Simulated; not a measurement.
# PtC2: what a guessed cell relaxes into, part 2 of 3

Aim: relax a trial structure of PtC2 and see where it ends.

DFT PBE, scalar-relativistic, plane waves, PAW. The steps go on from the part before.

## Step 3: Rough relaxation on the coarse mesh

Input file input.yaml:

```yaml
crystal:
  lattice:
    - [3.69064153, 0.0, 0.0]
    - [-1.84532076, 3.19618932, 0.0]
    - [0.0, 0.0, 3.56635786]
  atoms:
    - { symbol: Pt, position: [0.33333333, 0.66666667, 0.0] }
    - { symbol: C, position: [0.33333333, 0.66666667, 0.5] }
    - { symbol: C, position: [0.0, 0.0, 0.0] }
basis:
  ecutwfc: 420
kpoints:
  mp_grid: { grid: [6, 6, 6] }
hamiltonian:
  xc: pbe
scf:
  occupations: { method: gaussian, width: 0.1 }
  lower_state_search: "off"
output:
  forces: true
  stress: true
  eigenvalues: true
relax:
  adjacent_minimum: "off"
  f_tol: 0.04
  max_steps: 70
  cell: { stress_tol: 0.4 }
```

On the command line:

```console
dft run input.yaml --threads 1 --pin off --max-ram 2560MiB --backend cpu --events-out ev --progress --plain --runs-dir out
```

Output:

```text
Warning: RAYON_NUM_THREADS=1 ignored (pool sized by the plan → 1); use --threads N
Engine: dft, x86_64-unknown-linux-gnu
Pseudopotentials: kind: paw
Pseudopotential: Pt, paw, valence charge 18, recommended cutoff 420 eV (normal), Pt.paw
Pseudopotential: C, paw, valence charge 4, recommended cutoff 420 eV (normal), C.paw
Functional definition: PBE
  parameter kappa = 0.804
  parameter beta = 0.06672455060314922
  exchange = pbe_x(kappa = kappa, mu = beta*pi^2/3)
  correlation = pbe_c(beta = beta)
Crystal: 3 atoms, lattice volume = 42.069 Å³
Basis set: ecut = 420 eV, 827 PW (Γ), exchange–correlation on 50×50×48 points (8 copies of the dense FFT grid, shifted against one another)
Bands: 17, of which v1, the nominal top of the filled ones, is band 13 counted from 1 (12 counted from 0)
Symmetry: 12 space group operations
Space group: P-6m2 (ITA 187), of the structure as read, at distance tolerance 3.5e-5 Å
k-points: 28 of 216 (time reversal used)
Non-local potential: Pt, projectors of the file, l = 0: 3, l = 1: 2, l = 2: 2, l = 3: 1
Non-local potential: C, projectors of the file, l = 0: 2, l = 1: 2, l = 2: 1
PAW form: soft (Blöchl's): semilocal exchange-correlation on the pseudo side does not see the compensation charge
PAW one-centre angular grid: Pt, 590 points (default); XC on 64 Gauss nodes
PAW one-centre angular grid: C, 110 points (default); XC on 64 Gauss nodes
Initial density: superposition of atomic densities (neutral atoms: chi_scale 0, normalization atom), corrected by the library's trained network
Initial wavefunctions: pseudopotential atomic-orbital guess
Functional: x = pbe(κ = 0.804, μ = 0.2195149727645171), c = pbe(β = 0.06672455060314922)
SCF iter   1: F=—  HF=-13017.528404 eV  |F-HF|=—  |Δ(HF+E_count)|=         —  Δρ=8.73e-3  dr2=9.66e-3  ethr=1.77e-3  ⟨swp⟩=5.2  Hψ=2204  notcnv=0
preconditioner: auto → LDOS  [metal: Δε(μ)=0.053 eV  Ē_g=8.704 eV  σ=0.100 eV  W_gap=0.29  n_scr=8 (ndim 8)  ℏωp=24.3 eV  f_vac=0.047  D(μ)=2.29/eV (n_scr^D=20)  β→1.0]
SCF iter   2: F=—  HF=-13017.531407 eV  |F-HF|=—  |Δ(HF+E_count)|=   3.00e-3  Δρ=2.52e-3  dr2=4.04e-3  ethr=3.72e-5  ⟨swp⟩=2.2  Hψ=977  notcnv=0
SCF iter   3: F=—  HF=-13017.530741 eV  |F-HF|=—  |Δ(HF+E_count)|=   6.66e-4  Δρ=6.42e-4  dr2=7.20e-5  ethr=1.55e-5  ⟨swp⟩=1.6  Hψ=525  notcnv=0
SCF iter   4: F=—  HF=-13017.530808 eV  |F-HF|=—  |Δ(HF+E_count)|=   6.70e-5  Δρ=3.21e-4  dr2=6.26e-5  ethr=2.77e-7  ⟨swp⟩=2.1  Hψ=749  notcnv=0
SCF iter   5: F=—  HF=-13017.530801 eV  |F-HF|=—  |Δ(HF+E_count)|=   6.35e-6  Δρ=1.22e-4  dr2=9.44e-6  ethr=2.41e-7  ⟨swp⟩=1.0  Hψ=472  notcnv=0
SCF iter   6: F=—  HF=-13017.530800 eV  |F-HF|=—  |Δ(HF+E_count)|=   1.08e-6  Δρ=2.09e-5  dr2=2.03e-7  ethr=3.63e-8  ⟨swp⟩=1.4  Hψ=489  notcnv=0
SCF iter   7: F=-13017.530800 eV  HF=-13017.530800 eV  |F-HF|=2.28e-9  |Δ(HF+E_count)|=   1.67e-8  Δρ=4.06e-6  dr2=7.52e-9  ethr=3.85e-10  ⟨swp⟩=5.1  Hψ=1835  notcnv=0
SCF 1 converged in 7 iterations: F = -13017.530800 eV  dr2 = 7.52e-9
relax step   1: F+E_penalty+E_count = -13017.53080015 eV  Δ(F+E_penalty+E_count) = +0.000e0 eV  max|allowed force component| = 1.103e-16 eV/Å  Δτ_max = 0.0000 Å  P = +19.465 GPa  Ω = 42.069 Å³  (7 SCF iters, dr2 threshold 1.00e-7 eV, accepted)
Crystal: 3 atoms, lattice volume = 43.461 Å³
Basis set: ecut = 420 eV, 865 PW (Γ), exchange–correlation on 50×50×48 points (8 copies of the dense FFT grid, shifted against one another)
Initial density: handed on by an earlier stage of this run
Initial wavefunctions: those handed on with the density
iter 1 solved again at ethr=1.14e-3 eV; its pass at ethr=3.10e-3 eV (dr2=2.97e-1 eV) is discarded
SCF iter   1: F=—  HF=-13018.103374 eV  |F-HF|=—  |Δ(HF+E_count)|=         —  Δρ=2.12e-2  dr2=3.02e-1  ethr=1.14e-3  ⟨swp⟩=1.0  Hψ=2770  notcnv=0
preconditioner: auto → LDOS  [metal: Δε(μ)=0.023 eV  Ē_g=8.366 eV  σ=0.100 eV  W_gap=0.13  n_scr=8 (ndim 8)  ℏωp=23.9 eV  f_vac=0.049  D(μ)=3.30/eV (n_scr^D=28)  β→1.0]
SCF iter   2: F=—  HF=-13018.059144 eV  |F-HF|=—  |Δ(HF+E_count)|=   4.42e-2  Δρ=4.43e-3  dr2=7.51e-3  ethr=1.14e-3  ⟨swp⟩=2.0  Hψ=725  notcnv=0
SCF iter   3: F=—  HF=-13018.060472 eV  |F-HF|=—  |Δ(HF+E_count)|=   1.33e-3  Δρ=1.41e-3  dr2=1.21e-3  ethr=2.89e-5  ⟨swp⟩=2.2  Hψ=826  notcnv=0
SCF iter   4: F=—  HF=-13018.060452 eV  |F-HF|=—  |Δ(HF+E_count)|=   1.98e-5  Δρ=5.26e-4  dr2=1.73e-4  ethr=4.65e-6  ⟨swp⟩=1.2  Hψ=481  notcnv=0
SCF iter   5: F=—  HF=-13018.060455 eV  |F-HF|=—  |Δ(HF+E_count)|=   3.02e-6  Δρ=2.06e-4  dr2=2.44e-5  ethr=6.66e-7  ⟨swp⟩=1.5  Hψ=568  notcnv=0
SCF iter   6: F=—  HF=-13018.060454 eV  |F-HF|=—  |Δ(HF+E_count)|=   1.22e-6  Δρ=8.47e-5  dr2=4.44e-6  ethr=9.37e-8  ⟨swp⟩=1.2  Hψ=481  notcnv=0
SCF iter   7: F=—  HF=-13018.060454 eV  |F-HF|=—  |Δ(HF+E_count)|=   5.58e-7  Δρ=2.30e-5  dr2=3.22e-7  ethr=1.71e-8  ⟨swp⟩=1.2  Hψ=487  notcnv=0
SCF iter   8: F=-13018.060454 eV  HF=-13018.060454 eV  |F-HF|=2.32e-9  |Δ(HF+E_count)|=   6.03e-9  Δρ=3.65e-6  dr2=5.40e-9  ethr=1.15e-9  ⟨swp⟩=4.2  Hψ=1566  notcnv=0
SCF 2 converged in 8 iterations: F = -13018.060454 eV  dr2 = 5.40e-9
relax step   2: F+E_penalty+E_count = -13018.06045368 eV  Δ(F+E_penalty+E_count) = -5.297e-1 eV  max|allowed force component| = 1.943e-16 eV/Å  Δτ_max = 0.0000 Å  P = +3.679 GPa  Ω = 43.461 Å³  energy of the carried Pulay correction = -2.407e-3 eV  (8 SCF iters, dr2 threshold 3.00e-7 eV, accepted)
Crystal: 3 atoms, lattice volume = 43.169 Å³
Basis set: ecut = 420 eV, 841 PW (Γ), exchange–correlation on 50×50×48 points (8 copies of the dense FFT grid, shifted against one another)
iter 1 solved again at ethr=1.42e-4 eV; its pass at ethr=3.10e-3 eV (dr2=3.68e-2 eV) is discarded
SCF iter   1: F=—  HF=-13018.146241 eV  |F-HF|=—  |Δ(HF+E_count)|=         —  Δρ=7.40e-3  dr2=3.70e-2  ethr=1.42e-4  ⟨swp⟩=1.0  Hψ=2986  notcnv=0
preconditioner: auto → LDOS  [metal: Δε(μ)=0.058 eV  Ē_g=8.294 eV  σ=0.100 eV  W_gap=0.31  n_scr=8 (ndim 8)  ℏωp=24.0 eV  f_vac=0.040  D(μ)=3.65/eV (n_scr^D=52)  β→1.0]
SCF iter   2: F=—  HF=-13018.141650 eV  |F-HF|=—  |Δ(HF+E_count)|=   4.59e-3  Δρ=1.87e-3  dr2=1.16e-3  ethr=1.42e-4  ⟨swp⟩=1.3  Hψ=484  notcnv=0
SCF iter   3: F=—  HF=-13018.141996 eV  |F-HF|=—  |Δ(HF+E_count)|=   3.46e-4  Δρ=7.53e-4  dr2=3.58e-4  ethr=4.45e-6  ⟨swp⟩=2.1  Hψ=732  notcnv=0
SCF iter   4: F=—  HF=-13018.141983 eV  |F-HF|=—  |Δ(HF+E_count)|=   1.38e-5  Δρ=3.44e-4  dr2=8.67e-5  ethr=1.38e-6  ⟨swp⟩=1.0  Hψ=476  notcnv=0
SCF iter   5: F=—  HF=-13018.141950 eV  |F-HF|=—  |Δ(HF+E_count)|=   3.29e-5  Δρ=5.56e-5  dr2=2.04e-6  ethr=3.34e-7  ⟨swp⟩=1.0  Hψ=476  notcnv=0
SCF iter   6: F=-13018.141950 eV  HF=-13018.141950 eV  |F-HF|=4.08e-8  |Δ(HF+E_count)|=   7.61e-8  Δρ=1.11e-5  dr2=6.85e-8  ethr=1.15e-9  ⟨swp⟩=5.4  Hψ=2026  notcnv=0
SCF 3 converged in 6 iterations: F = -13018.141950 eV  dr2 = 6.85e-8
relax step   3: F+E_penalty+E_count = -13018.14194987 eV  Δ(F+E_penalty+E_count) = -8.150e-2 eV  max|allowed force component| = 5.800e-16 eV/Å  Δτ_max = 0.0000 Å  P = +1.170 GPa  Ω = 43.169 Å³  energy of the carried Pulay correction = -1.911e-3 eV  (6 SCF iters, dr2 threshold 3.00e-7 eV, accepted)
Crystal: 3 atoms, lattice volume = 43.122 Å³
iter 1 solved again at ethr=5.67e-5 eV; its pass at ethr=3.10e-3 eV (dr2=1.47e-2 eV) is discarded
SCF iter   1: F=—  HF=-13018.156074 eV  |F-HF|=—  |Δ(HF+E_count)|=         —  Δρ=4.56e-3  dr2=1.46e-2  ethr=5.67e-5  ⟨swp⟩=1.0  Hψ=2630  notcnv=0
preconditioner: auto → LDOS  [metal: Δε(μ)=0.030 eV  Ē_g=8.269 eV  σ=0.100 eV  W_gap=0.17  n_scr=8 (ndim 8)  ℏωp=24.0 eV  f_vac=0.041  D(μ)=3.66/eV (n_scr^D=52)  β→1.0]
SCF iter   2: F=—  HF=-13018.154284 eV  |F-HF|=—  |Δ(HF+E_count)|=   1.79e-3  Δρ=1.00e-3  dr2=2.07e-4  ethr=5.62e-5  ⟨swp⟩=1.1  Hψ=479  notcnv=0
SCF iter   3: F=—  HF=-13018.154390 eV  |F-HF|=—  |Δ(HF+E_count)|=   1.06e-4  Δρ=5.98e-4  dr2=2.44e-4  ethr=7.96e-7  ⟨swp⟩=2.0  Hψ=730  notcnv=0
SCF iter   4: F=—  HF=-13018.154371 eV  |F-HF|=—  |Δ(HF+E_count)|=   1.99e-5  Δρ=1.21e-4  dr2=9.02e-6  ethr=7.96e-7  ⟨swp⟩=1.0  Hψ=476  notcnv=0
SCF iter   5: F=-13018.154370 eV  HF=-13018.154370 eV  |F-HF|=7.13e-8  |Δ(HF+E_count)|=   2.40e-7  Δρ=1.94e-5  dr2=1.44e-7  ethr=1.15e-9  ⟨swp⟩=4.1  Hψ=2056  notcnv=0
SCF 4 converged in 5 iterations: F = -13018.154370 eV  dr2 = 1.44e-7
relax step   4: F+E_penalty+E_count = -13018.15437025 eV  Δ(F+E_penalty+E_count) = -1.242e-2 eV  max|allowed force component| = 1.912e-16 eV/Å  Δτ_max = 0.0000 Å  P = -0.316 GPa  Ω = 43.122 Å³  energy of the carried Pulay correction = -1.832e-3 eV  (5 SCF iters, dr2 threshold 3.00e-7 eV, accepted)
Crystal: 3 atoms, lattice volume = 42.975 Å³
Basis set: ecut = 420 eV, 835 PW (Γ), exchange–correlation on 50×50×48 points (8 copies of the dense FFT grid, shifted against one another)
iter 1 solved again at ethr=2.17e-6 eV; its pass at ethr=3.10e-3 eV (dr2=5.63e-4 eV) is discarded
SCF iter   1: F=—  HF=-13018.154932 eV  |F-HF|=—  |Δ(HF+E_count)|=         —  Δρ=9.60e-4  dr2=5.82e-4  ethr=2.17e-6  ⟨swp⟩=2.3  Hψ=2518  notcnv=0
preconditioner: auto → LDOS  [metal: Δε(μ)=0.048 eV  Ē_g=8.287 eV  σ=0.100 eV  W_gap=0.26  n_scr=8 (ndim 8)  ℏωp=24.0 eV  f_vac=0.038  D(μ)=3.51/eV (n_scr^D=40)  β→1.0]
SCF iter   2: F=—  HF=-13018.154830 eV  |F-HF|=—  |Δ(HF+E_count)|=   1.02e-4  Δρ=3.44e-4  dr2=3.65e-5  ethr=2.17e-6  ⟨swp⟩=2.4  Hψ=695  notcnv=0
SCF iter   3: F=—  HF=-13018.154786 eV  |F-HF|=—  |Δ(HF+E_count)|=   4.36e-5  Δρ=1.88e-4  dr2=2.06e-5  ethr=1.40e-7  ⟨swp⟩=2.3  Hψ=825  notcnv=0
SCF iter   4: F=—  HF=-13018.154783 eV  |F-HF|=—  |Δ(HF+E_count)|=   3.22e-6  Δρ=4.14e-5  dr2=9.64e-7  ethr=7.91e-8  ⟨swp⟩=2.0  Hψ=667  notcnv=0
SCF iter   5: F=-13018.154782 eV  HF=-13018.154783 eV  |F-HF|=1.51e-7  |Δ(HF+E_count)|=   8.73e-8  Δρ=1.94e-5  dr2=2.15e-7  ethr=1.15e-9  ⟨swp⟩=4.8  Hψ=1877  notcnv=0
SCF 5 converged in 5 iterations: F = -13018.154782 eV  dr2 = 2.15e-7
relax step   5: F+E_penalty+E_count = -13018.15478245 eV  Δ(F+E_penalty+E_count) = -4.122e-4 eV  max|allowed force component| = 9.098e-17 eV/Å  Δτ_max = 0.0000 Å  P = +0.102 GPa  Ω = 42.975 Å³  energy of the carried Pulay correction = -1.580e-3 eV  (5 SCF iters, dr2 threshold 3.00e-7 eV, accepted)
Basis set: ecut = 420 eV, 835 PW (Γ), exchange–correlation on 48×48×54 points (8 copies of the dense FFT grid, shifted against one another)
Initial wavefunctions: pseudopotential atomic-orbital guess (no wavefunctions were taken with the density)
iter 1 solved again at ethr=2.91e-7 eV; its pass at ethr=3.10e-3 eV (dr2=7.57e-5 eV) is discarded
SCF iter   1: F=—  HF=-13018.161339 eV  |F-HF|=—  |Δ(HF+E_count)|=         —  Δρ=4.85e-4  dr2=2.22e-5  ethr=2.91e-7  ⟨swp⟩=3.0  Hψ=3462  notcnv=0
preconditioner: auto → LDOS  [metal: Δε(μ)=0.048 eV  Ē_g=8.290 eV  σ=0.100 eV  W_gap=0.26  n_scr=8 (ndim 8)  ℏωp=24.0 eV  f_vac=0.035  D(μ)=3.50/eV (n_scr^D=40)  β→1.0]
SCF iter   2: F=—  HF=-13018.161401 eV  |F-HF|=—  |Δ(HF+E_count)|=   6.19e-5  Δρ=5.27e-5  dr2=9.10e-7  ethr=8.55e-8  ⟨swp⟩=2.0  Hψ=712  notcnv=0
SCF iter   3: F=—  HF=-13018.161402 eV  |F-HF|=—  |Δ(HF+E_count)|=   1.70e-6  Δρ=2.73e-5  dr2=4.67e-7  ethr=3.50e-9  ⟨swp⟩=2.6  Hψ=843  notcnv=0
SCF iter   4: F=—  HF=-13018.161402 eV  |F-HF|=—  |Δ(HF+E_count)|=   5.17e-8  Δρ=1.11e-5  dr2=6.87e-8  ethr=1.80e-9  ⟨swp⟩=1.0  Hψ=476  notcnv=0
SCF iter   5: F=-13018.161402 eV  HF=-13018.161402 eV  |F-HF|=1.46e-9  |Δ(HF+E_count)|=   3.15e-9  Δρ=2.25e-6  dr2=1.85e-9  ethr=7.38e-12  ⟨swp⟩=3.6  Hψ=1893  notcnv=0
SCF 6 converged in 5 iterations: F = -13018.161402 eV  dr2 = 1.85e-9
relax step   6: F+E_penalty+E_count = -13018.16140226 eV  Δ(F+E_penalty+E_count) = -6.620e-3 eV  max|allowed force component| = 1.064e-16 eV/Å  Δτ_max = 0.0000 Å  P = +0.294 GPa  Ω = 42.975 Å³  stress off target by 7.15e-1 GPa  SCF on the basis re-selected at this cell (its energy is not comparable with the rows above)  (5 SCF iters)
basis re-selected at this cell: Δ(F+E_penalty+E_count) = -6.620e-3 eV, ΔP = +0.192 GPa vs the last step (what re-selecting the basis moved, of the pressure what is left beyond the Pulay correction that the steps carried, after the strain that the cell walked since its last selection, with what the two solves' SCF thresholds leave and, on support functions, any second-order correction that the steps lacked; it is no measure of the basis error at this ecutwfc). The dense FFT grid was sized anew with the basis: this SCF ran on 24×24×27 points, the steps before it on 25×25×24, so part of this shift can come from that change (see relax.cell in the input reference). This SCF's stress stands 7.15e-1 GPa from its target on what of the cell is left free (relax.cell.stress_tol is 4.00e-1 GPa) and its largest allowed force component is 1.06e-16 eV/Å (relax.f_tol is 4.00e-2 eV/Å): not within both, so this SCF does not close the relaxation
Crystal: 3 atoms, lattice volume = 43.019 Å³
iter 1 solved again at ethr=5.50e-7 eV; its pass at ethr=3.10e-3 eV (dr2=1.43e-4 eV) is discarded
SCF iter   1: F=—  HF=-13018.161481 eV  |F-HF|=—  |Δ(HF+E_count)|=         —  Δρ=4.90e-4  dr2=1.62e-4  ethr=5.50e-7  ⟨swp⟩=2.1  Hψ=2519  notcnv=0
preconditioner: auto → LDOS  [metal: Δε(μ)=0.055 eV  Ē_g=8.282 eV  σ=0.100 eV  W_gap=0.30  n_scr=8 (ndim 8)  ℏωp=24.0 eV  f_vac=0.035  D(μ)=3.47/eV (n_scr^D=28)  β→1.0]
SCF iter   2: F=—  HF=-13018.161435 eV  |F-HF|=—  |Δ(HF+E_count)|=   4.60e-5  Δρ=1.25e-4  dr2=4.00e-6  ethr=5.50e-7  ⟨swp⟩=2.1  Hψ=546  notcnv=0
SCF iter   3: F=—  HF=-13018.161435 eV  |F-HF|=—  |Δ(HF+E_count)|=   9.83e-9  Δρ=7.65e-5  dr2=3.73e-6  ethr=1.15e-9  ⟨swp⟩=6.0  Hψ=2329  notcnv=0
SCF iter   4: F=-13018.161435 eV  HF=-13018.161435 eV  |F-HF|=3.03e-8  |Δ(HF+E_count)|=   5.30e-7  Δρ=1.43e-5  dr2=6.82e-8  ethr=1.15e-9  ⟨swp⟩=3.1  Hψ=1933  notcnv=0
SCF 7 converged in 4 iterations: F = -13018.161435 eV  dr2 = 6.82e-8
relax step   7: F+E_penalty+E_count = -13018.16143470 eV  Δ(F+E_penalty+E_count) = -3.244e-5 eV  max|allowed force component| = 3.886e-16 eV/Å  Δτ_max = 0.0000 Å  P = +0.031 GPa  Ω = 43.019 Å³  energy of the carried Pulay correction = -7.992e-5 eV  (4 SCF iters, dr2 threshold 3.00e-7 eV, accepted)
iter 1 solved again at ethr=1.53e-7 eV; its pass at ethr=3.10e-3 eV (dr2=3.97e-5 eV) is discarded
SCF iter   1: F=—  HF=-13018.161514 eV  |F-HF|=—  |Δ(HF+E_count)|=         —  Δρ=4.13e-5  dr2=8.22e-8  ethr=1.53e-7  ⟨swp⟩=3.0  Hψ=3498  notcnv=0
preconditioner: auto → LDOS  [metal: Δε(μ)=0.054 eV  Ē_g=8.281 eV  σ=0.100 eV  W_gap=0.30  n_scr=8 (ndim 8)  ℏωp=24.0 eV  f_vac=0.035  D(μ)=3.46/eV (n_scr^D=28)  β→1.0]
SCF iter   2: F=—  HF=-13018.161501 eV  |F-HF|=—  |Δ(HF+E_count)|=   1.31e-5  Δρ=8.42e-6  dr2=3.39e-8  ethr=3.16e-10  ⟨swp⟩=2.0  Hψ=842  notcnv=0
SCF iter   3: F=—  HF=-13018.161501 eV  |F-HF|=—  |Δ(HF+E_count)|=   4.33e-9  Δρ=3.14e-6  dr2=3.49e-9  ethr=1.30e-10  ⟨swp⟩=2.6  Hψ=852  notcnv=0
SCF iter   4: F=-13018.161501 eV  HF=-13018.161501 eV  |F-HF|=1.71e-8  |Δ(HF+E_count)|=   1.72e-8  Δρ=1.93e-6  dr2=7.50e-10  ethr=7.38e-12  ⟨swp⟩=4.5  Hψ=1741  notcnv=0
SCF 8 converged in 4 iterations: F = -13018.161501 eV  dr2 = 7.50e-10
relax step   8: F+E_penalty+E_count = -13018.16150061 eV  Δ(F+E_penalty+E_count) = -6.591e-5 eV  max|allowed force component| = 3.855e-16 eV/Å  Δτ_max = 0.0000 Å  P = +0.030 GPa  Ω = 43.019 Å³  stress off target by 7.92e-2 GPa  SCF on the basis re-selected at this cell (its energy is not comparable with the rows above)  (4 SCF iters)
basis re-selected at this cell: Δ(F+E_penalty+E_count) = -6.591e-5 eV, ΔP = -0.001 GPa vs the last step (what re-selecting the basis moved, of the pressure what is left beyond the Pulay correction that the steps carried, after the strain that the cell walked since its last selection, with what the two solves' SCF thresholds leave and, on support functions, any second-order correction that the steps lacked; it is no measure of the basis error at this ecutwfc). This SCF's stress stands 7.92e-2 GPa from its target on what of the cell is left free (relax.cell.stress_tol is 4.00e-1 GPa) and its largest allowed force component is 3.85e-16 eV/Å (relax.f_tol is 4.00e-2 eV/Å): within both
SCF converged after 4 iterations
Free energy (F): -13018.161501 eV
Harris-Foulkes:  -13018.161501 eV  (|F-HF|=1.71e-8)
Internal energy: -13018.144217 eV  (E = F + TS)
E sigma→0 (E₀):  -13018.152859 eV
Entropy (-TS):   -0.017284 eV (-5.761 meV/atom)
Fermi energy:    10.553187 eV
--- Per-component energies (eV) ---
  E_band       = -368.470601
  E_kinetic    = 796.656883
  E_local      = -2800.617828  (includes V_loc(G=0)·N_el)
  E_nonlocal   = 250.414922
  E_hartree    = 1048.821697
  E_xc         = -353.169670
  E_vxc        = -415.534533  (∫ρ·V_xc dr)
  E_paw        = -9648.500961  (= ΣΔE_a)
  E_vpaw       = -297.032691  (= ΣTr[D̂ρ^β])
  E_aug_tail   = 0.000199  (compensation charges beyond the density's cutoff)
  E_ewald      = -2311.749459
  E_smearing   = -0.017284  (= −TS)
  E_closure    = 0.000000  (closes the sum)
  Σ components = -13018.161501   (vs F -13018.161501, Δ=0.00e0)
--- Forces (eV/Å), atoms counted from 1 ---
  atom   1  Pt     0.00000000     0.00000000    -0.00000000
  atom   2  C      0.00000000    -0.00000000     0.00000000
  atom   3  C      0.00000000     0.00000000    -0.00000000
  max |Σ_I F_I| component: 6.20e-16 eV/Å
--- Stress (GPa, compression-positive) ---
        0.005638      -0.000000       0.000000
       -0.000000       0.005638       0.000000
        0.000000       0.000000       0.079231
  P = ⅓ Tr σ = 0.0302 GPa (0.302 kbar)
--- Band table (eV; the first three rows and the last of 28) ---
  k-point 0: bands = ["-90.1833", "-44.6866", "-44.1845", "-44.1845", "-3.2008", "-1.0151", "3.4375", "3.4375", "6.0343", "6.0343", "7.0227", "10.0855", "10.0855", "10.9841", "11.4819", "14.5812", "14.5812"]
  k-point 1: bands = ["-90.1833", "-44.6865", "-44.1843", "-44.1843", "-2.9448", "-0.9244", "3.4496", "3.4496", "5.6567", "5.6686", "5.6686", "10.2889", "10.7980", "10.7980", "12.5396", "14.5434", "14.5434"]
  k-point 2: bands = ["-90.1834", "-44.6864", "-44.1841", "-44.1841", "-2.3720", "-0.5420", "3.3297", "3.4747", "3.4747", "5.1220", "5.1220", "9.7687", "12.2128", "12.2128", "13.1873", "14.3763", "14.3763"]
  k-point 27: bands = ["-90.1830", "-44.6846", "-44.1980", "-44.1961", "-0.6873", "1.0112", "1.9911", "3.3924", "4.1705", "4.5617", "5.6782", "7.2901", "8.5065", "10.9105", "12.1502", "12.6131", "16.9316"]
--- Relaxed structure (6 steps of the walk, 6 accepted, 2 SCFs on fresh bases) ---
  F+E_penalty+E_count = -13018.16150061 eV   max|allowed force component| = 3.855e-16 eV/Å   (the final SCF, on the basis selected at the relaxed cell)
  cell:  # Å, volume = 43.0192 Å³
    - [3.5872203058116012, -2.805857356635291e-9, 0.0]
    - [-1.7936101504758568, 3.106623915207158, 0.0]
    - [0.0, 0.0, 3.8602482473645696]
  atoms:
    - { symbol: Pt, position: [0.33333333333333326, 0.6666666666666664, 0.0] }
    - { symbol: C, position: [0.33333333333333326, 0.6666666666666664, 0.5] }
    - { symbol: C, position: [-3.700743401630845e-17, -2.4671622953265834e-17, 0.0] }
```

It took 37 s on 1 thread of Intel Xeon at 2.50GHz (Skylake/Cascade Lake), shared host; peak memory 0.34 GiB.

Step by step:

```
step  E - E(step 1) (eV/cell)  largest force component (eV/Å)  pressure (GPa)  volume (Å³)
   1                   0.0000                          0.0000           19.47        42.07
   2                  -0.5297                          0.0000            3.68        43.46
   3                  -0.6111                          0.0000            1.17        43.17
   4                  -0.6236                          0.0000           -0.32        43.12
   5                  -0.6240                          0.0000            0.10        42.97
   6                  -0.6306                          0.0000            0.29        42.97
   7                  -0.6306                          0.0000            0.03        43.02
   8                  -0.6307                          0.0000            0.03        43.02
```

Step 1 is the start. Steps 6, 8 each repeat the geometry before them on a plane-wave basis chosen anew, so the energy can jump there without any move.

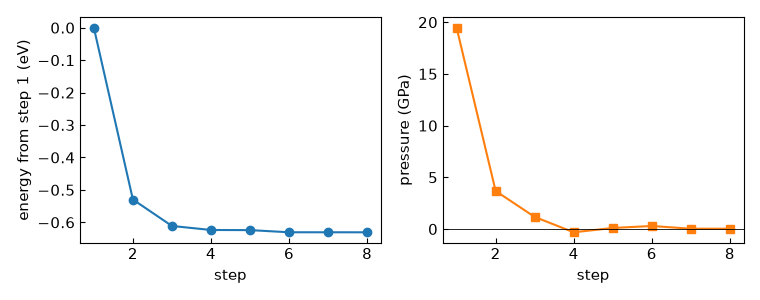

Energy and pressure along the relaxation.

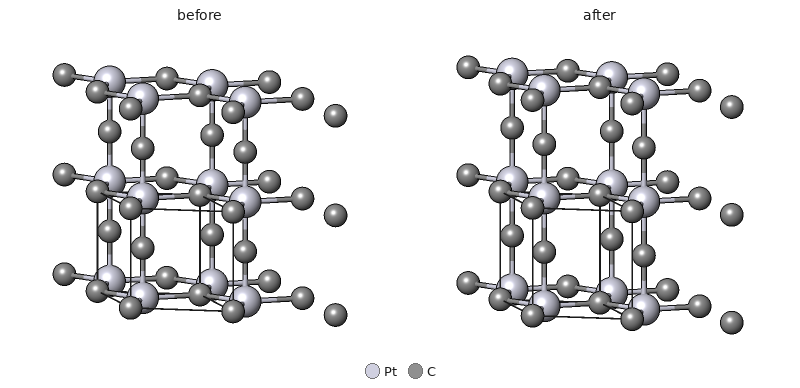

The structure before (left) and after (right) the relaxation, drawn at the same scale.

|  | before | after | change |
| --- | --- | --- | --- |
| a (Å) | 3.691 | 3.587 | -2.8 % |
| b (Å) | 3.691 | 3.587 | -2.8 % |
| c (Å) | 3.566 | 3.860 | +8.2 % |
| volume (Å³/atom) | 14.02 | 14.34 | +2.3 % |
| shortest distance (Å) | 1.783 | 1.930 | +8.2 % |
| space group (0.01 Å) | P-6m2 | P-6m2 | same |

Forces and stress were held to the start's 12 operations: a distortion of lower symmetry was not tested.

[end of part 2 of 3]
